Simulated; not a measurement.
# Phonons of Ge (Fd-3m, 2 atoms in the cell) against volume

Aim: how do the optical modes of Ge (Fd-3m, 2 atoms in the cell) move with volume?

Main program and level: unnamed code; DFT PBEsol, scalar-relativistic, plane waves, PAW; PAW set soft_1.

## Step 1: The structure

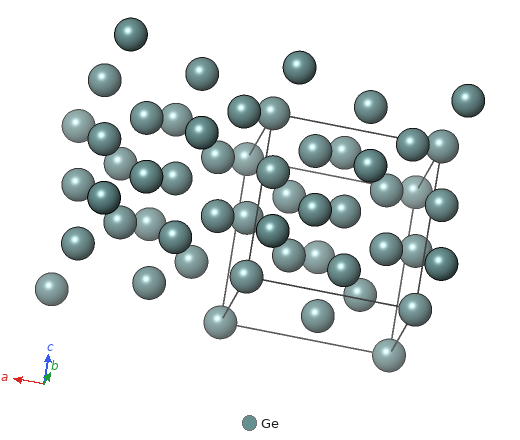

Start, viewed from a free direction; germanium teal. 2×2×1 cells are drawn. This picture shows the conventional cell, with its axes. Some periodic images of atoms are drawn too.

## Step 2: Bringing the structure to rest

Harmonic phonons are second derivatives at a point where the forces vanish, and they are wanted at zero stress, so atoms and cell are relaxed first.

Input file input.yaml:

```yaml
crystal:
  lattice:
    - [0.0, 2.82891, 2.82891]
    - [2.82891, 0.0, 2.82891]
    - [2.82891, 2.82891, 0.0]
  atoms:
    - { symbol: Ge, position: [0.5, 0.5, 0.5] }
    - { symbol: Ge, position: [0.75, 0.75, 0.75] }
kpoints:
  mp_grid: { grid: [14, 14, 14] }
hamiltonian:
  xc: pbesol
  pseudopotentials: { kind: paw, paw: { folder: soft_1 }, xc_functional: pbe }
scf:
  occupations: { method: gaussian, width: 0.1 }
output:
  forces: true
  stress: true
  eigenvalues: true
  write_density: true
  write_potential: true
  elf: true
  volumetric_format: npy
relax:
  adjacent_minimum: "off"
  f_tol: 0.005
  max_steps: 80
  cell: { stress_tol: 0.05 }
```

Command:

```bash
dft run input.yaml --threads 4 --pin off --max-ram 10240MiB --backend cpu --events-out ev --progress --plain --runs-dir out
```

Numbers of over 12 decimals in the logs are rounded to 6 here.

The log of the run:

```text
Engine: dft, aarch64-unknown-linux-gnu
Pseudopotentials: kind: paw
Pseudopotential: Ge, paw, valence charge 14, recommended cutoff 420 eV (normal), soft_1/Ge.paw
Functional definition: PBEsol
  exchange = pbesol_x
  correlation = pbesol_c
Crystal: 2 atoms, lattice volume = 45.278 Å³
Basis set: ecut = 420 eV, 893 PW (Γ), exchange–correlation on 54×54×54 points (8 copies of the dense FFT grid, shifted against one another)
Bands: 18, of which v1, the nominal top of the filled ones, is band 14 counted from 1 (13 counted from 0)
Symmetry: 48 space group operations
Space group: Fd-3m (ITA 227), of the structure as read, at distance tolerance 3.6e-5 Å
k-points: 104 of 2744
Non-local potential: Ge, projectors of the file, l = 0: 2, l = 1: 2, l = 2: 3, l = 3: 1
PAW form: soft (Blöchl's): semilocal exchange-correlation on the pseudo side does not see the compensation charge
PAW frozen core: Ge, regenerated for the run's functional, and the local potential with it (the file was generated under x = pbe(κ = 0.804, μ = 0.219515), c = pbe(β = 0.066725))
PAW one-centre angular grid: Ge, 590 points (default); XC on 64 Gauss nodes
Initial density: superposition of atomic densities (chi_scale 0.1, normalization cell)
Initial wavefunctions: pseudopotential atomic-orbital guess
Functional: x = pbesol(κ = 0.804, μ = 0.123457), c = pbesol(β = 0.046)
SCF iter   1: F=—  HF=-8507.077289 eV  |F-HF|=—  |Δ(HF+E_count)|=         —  Δρ=3.54e-2  dr2=4.51e-1  ethr=3.10e-3  ⟨swp⟩=5.6  Hψ=8819  notcnv=0
preconditioner: auto → none  [insulator: Δε(μ)=0.207 eV  Ē_g=23.286 eV  σ=0.100 eV  W_gap=0.74  n_scr=14 (ndim 8)  ℏωp=29.2 eV  f_vac=0.000  D(μ)=0.02/eV (n_scr^D=0)  ε∞_Penn≈2.6]
SCF iter   2: F=—  HF=-8507.012554 eV  |F-HF|=—  |Δ(HF+E_count)|=   6.47e-2  Δρ=1.68e-2  dr2=8.41e-2  ethr=1.61e-3  ⟨swp⟩=2.0  Hψ=3072  notcnv=0
SCF iter   3: F=—  HF=-8507.006159 eV  |F-HF|=—  |Δ(HF+E_count)|=   6.40e-3  Δρ=1.65e-3  dr2=3.18e-4  ethr=3.00e-4  ⟨swp⟩=2.5  Hψ=2685  notcnv=0
SCF iter   4: F=—  HF=-8507.006325 eV  |F-HF|=—  |Δ(HF+E_count)|=   1.67e-4  Δρ=2.63e-4  dr2=2.11e-5  ethr=1.14e-6  ⟨swp⟩=2.0  Hψ=3141  notcnv=0
SCF iter   5: F=—  HF=-8507.006278 eV  |F-HF|=—  |Δ(HF+E_count)|=   4.75e-5  Δρ=8.26e-5  dr2=2.35e-6  ethr=7.55e-8  ⟨swp⟩=2.0  Hψ=3331  notcnv=0
SCF iter   6: F=—  HF=-8507.006275 eV  |F-HF|=—  |Δ(HF+E_count)|=   2.32e-6  Δρ=2.21e-5  dr2=1.45e-7  ethr=8.38e-9  ⟨swp⟩=2.0  Hψ=3329  notcnv=0
SCF iter   7: F=-8507.006275 eV  HF=-8507.006275 eV  |F-HF|=2.10e-9  |Δ(HF+E_count)|=   1.16e-7  Δρ=2.16e-6  dr2=1.25e-9  ethr=3.57e-10  ⟨swp⟩=7.5  Hψ=11762  notcnv=0
SCF 1 converged in 7 iterations: F = -8507.006275 eV  dr2 = 1.25e-9
  greatest PAW one-centre occupation: 0.998 electrons in one spin orbital (limit 2), on the Ge atom at site 1 (counted from 0), in its partial waves of l = 2
relax step   1: F+E_penalty+E_count = -8507.00627520 eV  Δ(F+E_penalty+E_count) = +0.000e0 eV  max|allowed force component| = 9.252e-18 eV/Å  Δτ_max = 0.0000 Å  P = +0.652 GPa  Ω = 45.278 Å³  (7 SCF iters, dr2 threshold 1.00e-7 eV, accepted)
Crystal: 2 atoms, lattice volume = 45.628 Å³
Initial density: handed on by an earlier stage of this run
Initial wavefunctions: those handed on with the density
iter 1 solved again at ethr=2.68e-7 eV; its pass at ethr=3.10e-3 eV (dr2=7.50e-5 eV) is discarded
SCF iter   1: F=—  HF=-8507.007062 eV  |F-HF|=—  |Δ(HF+E_count)|=         —  Δρ=3.58e-4  dr2=6.59e-5  ethr=2.68e-7  ⟨swp⟩=2.0  Hψ=10470  notcnv=0
preconditioner: auto → Kerker (q_TF=auto, 2.515 Å⁻¹)  [metal: Δε(μ)=0.094 eV  Ē_g=23.385 eV  σ=0.100 eV  W_gap=0.46  n_scr=14 (ndim 8)  ℏωp=29.1 eV  f_vac=0.064  D(μ)=0.05/eV (n_scr^D=0)]
SCF iter   2: F=—  HF=-8507.007060 eV  |F-HF|=—  |Δ(HF+E_count)|=   2.09e-6  Δρ=2.41e-4  dr2=3.57e-5  ethr=2.36e-7  ⟨swp⟩=1.0  Hψ=1872  notcnv=0
SCF iter   3: F=—  HF=-8507.007058 eV  |F-HF|=—  |Δ(HF+E_count)|=   2.44e-6  Δρ=6.03e-5  dr2=3.37e-6  ethr=1.28e-7  ⟨swp⟩=2.0  Hψ=2276  notcnv=0
SCF iter   4: F=—  HF=-8507.007058 eV  |F-HF|=—  |Δ(HF+E_count)|=   2.69e-8  Δρ=3.95e-5  dr2=7.97e-7  ethr=1.20e-8  ⟨swp⟩=2.0  Hψ=3329  notcnv=0
SCF iter   5: F=-8507.007058 eV  HF=-8507.007058 eV  |F-HF|=2.98e-8  |Δ(HF+E_count)|=   6.53e-7  Δρ=6.19e-6  dr2=1.83e-8  ethr=7.14e-10  ⟨swp⟩=9.0  Hψ=13669  notcnv=0
SCF 2 converged in 5 iterations: F = -8507.007058 eV  dr2 = 1.83e-8
relax step   2: F+E_penalty+E_count = -8507.00705822 eV  Δ(F+E_penalty+E_count) = -7.830e-4 eV  max|allowed force component| = 7.806e-18 eV/Å  Δτ_max = 0.0000 Å  P = +0.122 GPa  Ω = 45.628 Å³  energy of the carried Pulay correction = -5.926e-5 eV  (5 SCF iters, dr2 threshold 2.00e-7 eV, accepted)
Crystal: 2 atoms, lattice volume = 45.709 Å³
iter 1 solved again at ethr=1.54e-8 eV; its pass at ethr=3.10e-3 eV (dr2=4.31e-6 eV) is discarded
SCF iter   1: F=—  HF=-8507.007076 eV  |F-HF|=—  |Δ(HF+E_count)|=         —  Δρ=8.32e-5  dr2=3.83e-6  ethr=1.54e-8  ⟨swp⟩=2.0  Hψ=10463  notcnv=0
preconditioner: auto → Kerker (q_TF=auto, 2.514 Å⁻¹)  [metal: Δε(μ)=0.089 eV  Ē_g=23.379 eV  σ=0.100 eV  W_gap=0.44  n_scr=14 (ndim 8)  ℏωp=29.1 eV  f_vac=0.063  D(μ)=0.05/eV (n_scr^D=0)]
SCF iter   2: F=—  HF=-8507.007076 eV  |F-HF|=—  |Δ(HF+E_count)|=   3.02e-7  Δρ=5.69e-5  dr2=2.12e-6  ethr=1.37e-8  ⟨swp⟩=1.0  Hψ=1872  notcnv=0
SCF iter   3: F=—  HF=-8507.007076 eV  |F-HF|=—  |Δ(HF+E_count)|=   2.57e-8  Δρ=1.46e-5  dr2=1.42e-7  ethr=7.57e-9  ⟨swp⟩=2.1  Hψ=2283  notcnv=0
SCF iter   4: F=—  HF=-8507.007076 eV  |F-HF|=—  |Δ(HF+E_count)|=   7.58e-9  Δρ=9.26e-6  dr2=4.21e-8  ethr=1.33e-10  ⟨swp⟩=7.2  Hψ=11245  notcnv=0
SCF iter   5: F=-8507.007076 eV  HF=-8507.007076 eV  |F-HF|=2.85e-9  |Δ(HF+E_count)|=   3.37e-8  Δρ=2.29e-6  dr2=3.11e-9  ethr=1.33e-10  ⟨swp⟩=7.9  Hψ=11030  notcnv=0
SCF 3 converged in 5 iterations: F = -8507.007076 eV  dr2 = 3.11e-9
relax step   3: F+E_penalty+E_count = -8507.00707602 eV  Δ(F+E_penalty+E_count) = -1.780e-5 eV  max|allowed force component| = 4.626e-17 eV/Å  Δτ_max = 0.0000 Å  P = +0.002 GPa  Ω = 45.709 Å³  energy of the carried Pulay correction = -7.294e-5 eV  (5 SCF iters, dr2 threshold 3.72e-8 eV, accepted)
Initial wavefunctions: pseudopotential atomic-orbital guess (no wavefunctions were taken with the density)
iter 1 solved again at ethr=1.73e-7 eV; its pass at ethr=3.10e-3 eV (dr2=4.85e-5 eV) is discarded
SCF iter   1: F=—  HF=-8507.007153 eV  |F-HF|=—  |Δ(HF+E_count)|=         —  Δρ=7.25e-6  dr2=5.75e-9  ethr=1.73e-7  ⟨swp⟩=2.5  Hψ=12991  notcnv=0
eigensolver tolerance schedule: the retry pair's looser diagonalisation over-reported the residual by 8437.09 of it (diagonalisation noise at 0.89 of the residual, at the tolerance the schedule requests for it); recorded, not acted on — ethr = c·dr2/N_el stays at c = 1.0e-1
preconditioner: auto → Kerker (q_TF=auto, 2.514 Å⁻¹)  [metal: Δε(μ)=0.089 eV  Ē_g=23.380 eV  σ=0.100 eV  W_gap=0.44  n_scr=14 (ndim 8)  ℏωp=29.1 eV  f_vac=0.063  D(μ)=0.05/eV (n_scr^D=0)]
SCF iter   2: F=—  HF=-8507.007151 eV  |F-HF|=—  |Δ(HF+E_count)|=   2.31e-6  Δρ=5.51e-6  dr2=4.96e-9  ethr=2.05e-11  ⟨swp⟩=3.2  Hψ=4472  notcnv=0
SCF iter   3: F=—  HF=-8507.007151 eV  |F-HF|=—  |Δ(HF+E_count)|=   3.03e-9  Δρ=2.31e-6  dr2=1.20e-9  ethr=1.77e-11  ⟨swp⟩=2.0  Hψ=3245  notcnv=0
SCF iter   4: F=—  HF=-8507.007151 eV  |F-HF|=—  |Δ(HF+E_count)|=  7.95e-10  Δρ=4.75e-7  dr2=1.41e-10  ethr=4.27e-12  ⟨swp⟩=2.5  Hψ=2843  notcnv=0
SCF iter   5: F=—  HF=-8507.007151 eV  |F-HF|=—  |Δ(HF+E_count)|=  1.82e-10  Δρ=1.78e-7  dr2=2.38e-11  ethr=1.00e-12  ⟨swp⟩=2.0  Hψ=2198  notcnv=0
SCF iter   6: F=-8507.007151 eV  HF=-8507.007151 eV  |F-HF|=1.82e-12  |Δ(HF+E_count)|=  2.36e-11  Δρ=4.77e-8  dr2=1.44e-12  ethr=1.00e-12  ⟨swp⟩=5.0  Hψ=7080  notcnv=0
SCF 4 converged in 6 iterations: F = -8507.007151 eV  dr2 = 1.44e-12
relax step   4: F+E_penalty+E_count = -8507.00715097 eV  Δ(F+E_penalty+E_count) = -7.494e-5 eV  max|allowed force component| = 7.864e-17 eV/Å  Δτ_max = 0.0000 Å  P = +0.003 GPa  Ω = 45.709 Å³  stress off target by 2.85e-3 GPa  SCF on the basis re-selected at this cell (its energy is not comparable with the rows above)  (6 SCF iters)
basis re-selected at this cell: Δ(F+E_penalty+E_count) = -7.494e-5 eV, ΔP = +0.001 GPa vs the last step (what re-selecting the basis moved, of the pressure what is left beyond the Pulay correction that the steps carried, after the strain that the cell walked since its last selection, with what the two solves' SCF thresholds leave and, on support functions, any second-order correction that the steps lacked; it is no m [...]
SCF converged after 6 iterations
Free energy (F): -8507.007151 eV
Harris-Foulkes:  -8507.007151 eV  (|F-HF|=1.82e-12)
Internal energy: -8507.006908 eV  (E = F + TS)
E sigma→0 (E₀):  -8507.007029 eV
Entropy (-TS):   -0.000243 eV (-0.122 meV/atom)
Fermi energy:    8.299998 eV
--- Per-component energies (eV) ---
  E_band       = -306.743194
  E_kinetic    = 185.598640
  E_local      = -4517.700087  (includes V_loc(G=0)·N_el)
  E_nonlocal   = 438.715711
  E_hartree    = 2150.059688
  E_xc         = -142.139307
  E_vxc        = -130.257084  (∫ρ·V_xc dr)
  E_paw        = -3944.720225  (= ΣΔE_a)
  E_vpaw       = -583.219901  (= ΣTr[D̂ρ^β])
  E_aug_tail   = 0.000051  (compensation charges beyond the density's cutoff)
  E_ewald      = -2678.657255
  E_core_change = 1.835876  (= ΣΔE_core)
  E_smearing   = -0.000243  (= −TS)
  E_closure    = -0.000000  (closes the sum)
  Σ components = -8507.007151   (vs F -8507.007151, Δ=0.00e0)
--- Forces (eV/Å), atoms counted from 1 ---
  atom   1  Ge    -0.00000000     0.00000000    -0.00000000
  atom   2  Ge     0.00000000    -0.00000000    -0.00000000
  max |Σ_I F_I| component: 9.25e-18 eV/Å
--- Stress (GPa, compression-positive) ---
        0.002854       0.000000       0.000000
        0.000000       0.002854      -0.000000
        0.000000       0.000000       0.002854
  P = ⅓ Tr σ = 0.0029 GPa (0.029 kbar)
--- Band table (eV; the first three rows and the last of 104) ---
  k-point 0: bands = [... 10 lower, -4.4360, 8.1825, 8.2843, 8.2843, 8.2843, 10.8067, 10.8067, 10.8067]
  k-point 1: bands = [... 10 lower, -4.3740, 6.9360, 8.1590, 8.1590, 9.1023, 10.9735, 10.9735, 11.0704]
  k-point 2: bands = [... 10 lower, -4.1898, 5.5512, 7.8730, 7.8730, 9.2156, 11.3550, 11.3550, 11.9688]
  k-point 103: bands = [... 10 lower, -0.4877, -0.4877, 4.4263, 4.4263, 11.8876, 11.8876, 13.5939, 13.5939]
--- Relaxed structure (3 steps of the walk, 3 accepted, 1 SCFs on fresh bases) ---
  F+E_penalty+E_count = -8507.00715097 eV   max|allowed force component| = 7.864e-17 eV/Å   (the final SCF, on the basis selected at the relaxed cell)
  cell:  # Å, volume = 45.7093 Å³
    - [0, 2.837863, 2.837863]
    - [2.837863, 0, 2.837863]
    - [2.837863, 2.837863, 0]
  atoms:
    - { symbol: Ge, position: [0.5, 0.5, 0.5] }
    - { symbol: Ge, position: [0.750000, 0.750000, 0.750000] }
```

Elapsed: 9.9 s, on 4 threads of Arm Neoverse N1, shared host; peak memory 0.39 GiB; 36 s of CPU time.

The steps of the relaxation:

| step | energy less that of the first step (eV) | largest force component (eV/Å) | pressure (GPa) | volume (Å³) |
| --- | --- | --- | --- | --- |
| 1 | 0.0000 | 0.0000 | 0.65 | 45.28 |
| 2 | -0.0008 | 0.0000 | 0.12 | 45.63 |
| 3 | -0.0008 | 0.0000 | 0.00 | 45.71 |
| 4* | -0.0009 | 0.0000 | 0.00 | 45.71 |

Relaxation steps marked * repeat the geometry before them on a plane-wave basis chosen anew for their cell, so energy and pressure can jump there.

The run keeps the 48 symmetry operations that it works with, so distortions that break them were not tested.

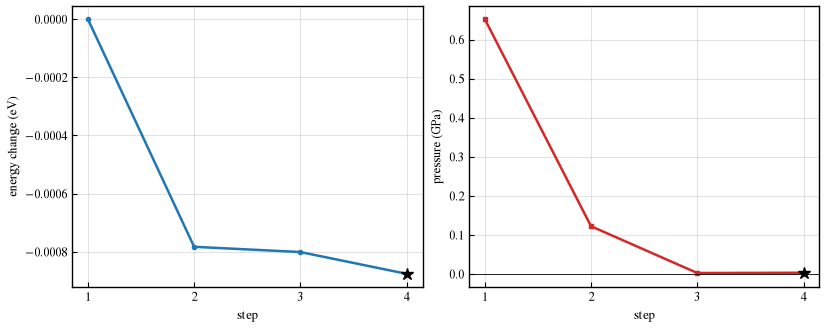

Energy and pressure along the relaxation. Stars mark steps on a basis chosen anew.

| conventional cell, symmetrised | before | after | change |
| --- | --- | --- | --- |
| a (Å) | 5.658 | 5.676 | +0.3 % |
| b (Å) | 5.658 | 5.676 | +0.3 % |
| c (Å) | 5.658 | 5.676 | +0.3 % |
| volume (Å³/atom) | 22.64 | 22.85 | +1.0 % |

The relaxed structure:

```cif
data_structure
_symmetry_space_group_name_H-M 'P 1'
_symmetry_Int_Tables_number 1
_cell_length_a 4.0133
_cell_length_b 4.0133
_cell_length_c 4.0133
_cell_angle_alpha 60.000
_cell_angle_beta 60.000
_cell_angle_gamma 60.000
_cell_volume 45.71
loop_
_atom_site_label
_atom_site_type_symbol
_atom_site_fract_x
_atom_site_fract_y
_atom_site_fract_z
_atom_site_occupancy
Ge1 Ge 0.50000 0.50000 0.50000 1
Ge2 Ge 0.75000 0.75000 0.75000 1
```

This step gave:

```
pressure          : 0.002854 GPa
volume per atom   : 22.85 Å³
gap on the k-mesh : 0 eV
```

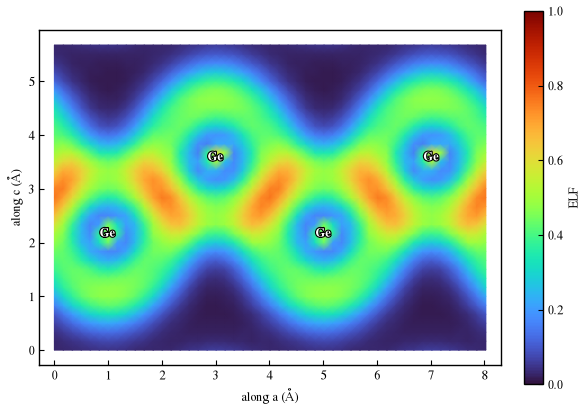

ELF in the ac plane of a cell with a along [110], b along [-110] and c along [001] of the cube at fractional y = 0.000, with atoms of Ge within 0.2 Å of it. It is the smooth field of the valence electrons, not physical close to the nuclei. The map starts off the cell's origin, so that atoms lie inside it.

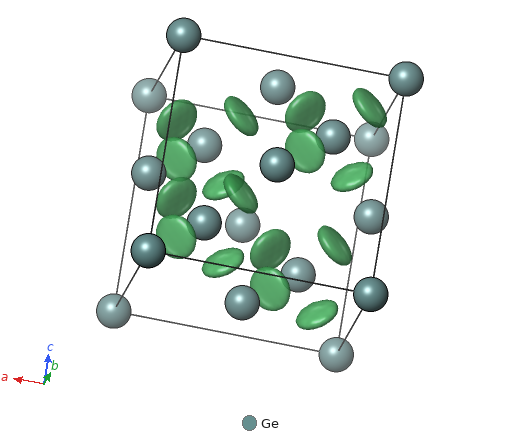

Surface of ELF = 0.68.

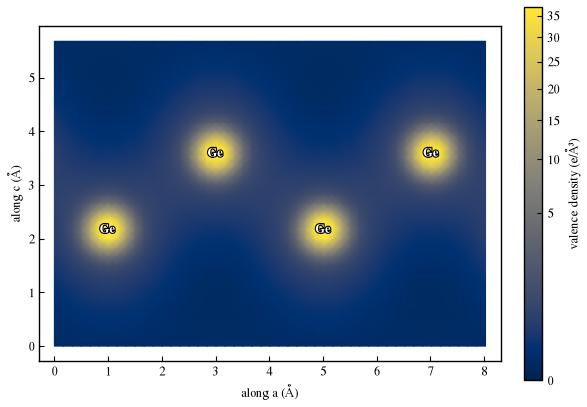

Valence density in the ac plane of a cell with a along [110], b along [-110] and c along [001] of the cube at fractional y = 0.000, with atoms of Ge within 0.2 Å of it. It is the smooth field of the valence electrons, not physical close to the nuclei. The map starts off the cell's origin, so that atoms lie inside it. The colour scale is stretched toward low values.

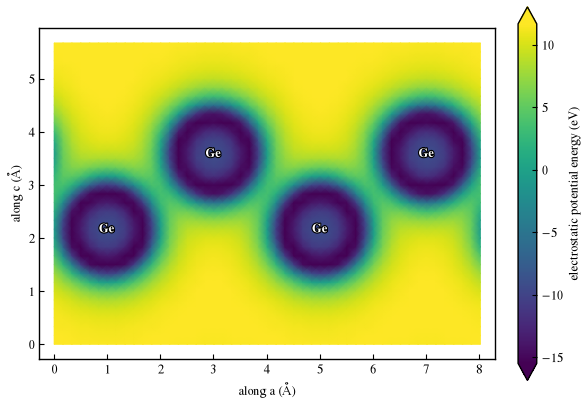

Electrostatic potential energy in the ac plane of a cell with a along [110], b along [-110] and c along [001] of the cube at fractional y = 0.000, with atoms of Ge within 0.2 Å of it. With pseudopotentials it is smooth inside the atoms' cores, unlike the true potential. The map starts off the cell's origin, so that atoms lie inside it.

In this step the volume went from 22.64 to 22.85 Å³/atom.

## Step 3: Tight relaxation

At this level the gap closes at Γ, and partly filled states there would soften the modes. So, after a tight relaxation on a Γ-centred mesh that is not shown, the volume is relaxed again on 12×12×12 points shifted off Γ, the mesh of all runs that follow.

Input file input.yaml:

```yaml
crystal:
  lattice:
    - [0.0, 2.8378629744, 2.8378629744]
    - [2.8378629744, 0.0, 2.8378629744]
    - [2.8378629744, 2.8378629744, 0.0]
  atoms:
    - { symbol: Ge, position: [0.5, 0.5, 0.5] }
    - { symbol: Ge, position: [0.75, 0.75, 0.75] }
kpoints:
  mp_grid: { grid: [12, 12, 12], shift: [0.5, 0.5, 0.5] }
hamiltonian:
  xc: pbesol
  pseudopotentials: { kind: paw, paw: { folder: soft_1 }, xc_functional: pbe }
scf:
  occupations: { method: gaussian, width: 0.015 }
output:
  forces: true
  stress: true
  eigenvalues: true
relax:
  adjacent_minimum: "off"
  f_tol: 0.001
  max_steps: 60
  cell: { stress_tol: 0.01, fix: [shape] }
```

The log of the run:

```text
[...]
k-point 181: bands = [... 10 lower, -2.2951, 0.7297, 6.0915, 6.7790, 9.1301, 11.8568, 12.2469, 15.5986]
--- Relaxed structure (2 steps of the walk, 2 accepted, 1 SCFs on fresh bases) ---
[...]
cell:  # Å, volume = 45.7049 Å³
    - [0, 2.837772, 2.837772]
    - [2.837772, 0, 2.837772]
    - [2.837772, 2.837772, 0]
  atoms:
    - { symbol: Ge, position: [0.499972, 0.499972, 0.499972] }
    - { symbol: Ge, position: [0.750028, 0.750028, 0.750028] }
[key lines of the parts left out:]
SCF converged after 6 iterations
Free energy (F): -8507.007654 eV
Fermi energy:    8.314066 eV
P = ⅓ Tr σ = -0.0013 GPa (-0.013 kbar)
```

Wall time 12 s (4 threads); peak memory 0.43 GiB; 46 s of CPU time.

Little changed from the start: no atom moved by 0.005 Å and no cell edge by 0.1 %.

This step gave:

```yaml
pressure: -0.001274 GPa
gap_on_the_k_mesh: 0.1483 eV
```

The largest force component left is 0.070 meV/Å and the pressure is -0.001 GPa, within the tolerances set. The cell now holds 22.85 Å³/atom.

(Part 1 of 2 ends here.)

[Logs are printed without paths, hosts, clocks, repeated set-up lines and the standing remarks that a program may print on its own settings, such as how far it seeks lower states.]

[Hosts, paths, dates, database ids (printed as entryN), source tags and the programs' standing remarks are cut or masked in the printed files.]
